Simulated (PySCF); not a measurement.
```xyz
19

C    -2.2627   -1.0161   -0.1420
C    -1.0909   -0.4386    0.6608
C    -1.6018    0.7649    1.4089
O    -1.2377    1.8972    1.2673
C     0.1063   -0.0936   -0.2289
C     1.3707    0.1691    0.5842
Si    2.8717    0.6050   -0.4977
H    -3.1015   -1.2462    0.5115
H    -1.9549   -1.9291   -0.6452
H    -2.5933   -0.3021   -0.8930
H    -0.7904   -1.1806    1.4114
H    -2.4094    0.5135    2.1285
H    -0.1413    0.7935   -0.8152
H     0.2829   -0.9171   -0.9246
H     1.1789    0.9849    1.2827
H     1.5955   -0.7128    1.1898
H     3.1404   -0.5099   -1.4117
H     4.0344    0.8131    0.3664
H     2.5931    1.8141   -1.2717
```

Geometry: GFN2-xTB.

All numbers below come from PySCF, PBE0/pcSseg-1, SCF density, gas phase, non-relativistic.

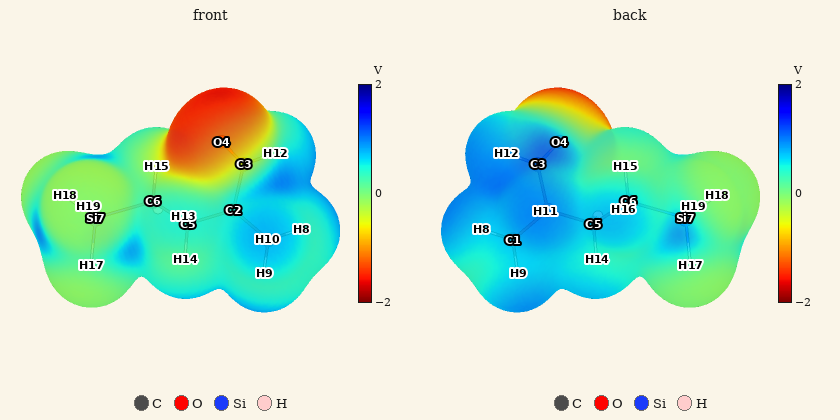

C5H12OSi (SMILES C[C@H](C=O)CC[SiH3]). The molecular electrostatic potential painted on the density surface at 0.002 e/bohr³, seen from the front and from behind; red is negative and blue positive.

Q: Which sites attract a positive test charge, and which a negative one?

A: A positive charge is drawn to the negative regions and a negative charge to the positive ones. The most negative region (about −1.6 V) lies over O4, the most positive (about +1.0 V) over C2, C3 and H12. O4 is a likely acceptor of a hydrogen bond.

Q: What dipole moment does the calculation give?

A: Its dipole moment is 2.88 D.

Time and hardware: the PBE0/pcSseg-1 NMR shielding run behind this (19 atoms in its input) took 56 s of wall time on one thread of Arm Neoverse V1, with a peak memory of 0.84 GiB. The host was shared with other jobs, which can slow a run.
